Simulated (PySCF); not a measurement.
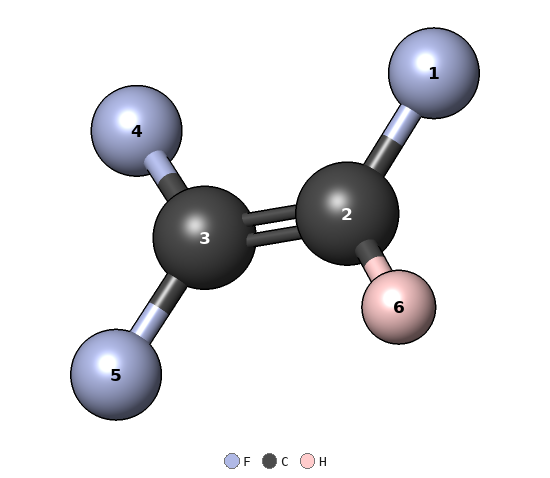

The atoms are numbered. The computed structure is the end point of a PBE0-D3(BJ)/def2-SVP optimisation. No frequency run is at hand to confirm it as a minimum.

> Describe the coordination of atom 3.

C3 has 3 neighbours (C2 at 1.33, F4 at 1.31, F5 at 1.31 Å); the arrangement is trigonal planar.

> Describe the coordination of atom 2.

C2 has 3 neighbours (F1 at 1.33, C3 at 1.33, H6 at 1.09 Å); the arrangement is trigonal planar.

> What is the dihedral angle F1–C2–C3–F5?

180° in size, that is anti.

Timing: the PBE0-D3(BJ)/def2-SVP geometry optimisation behind this (6 atoms in its input) took 11 s on one thread of Arm Neoverse V1, with a peak memory of 0.31 GiB. The host was shared, so the time is rough.
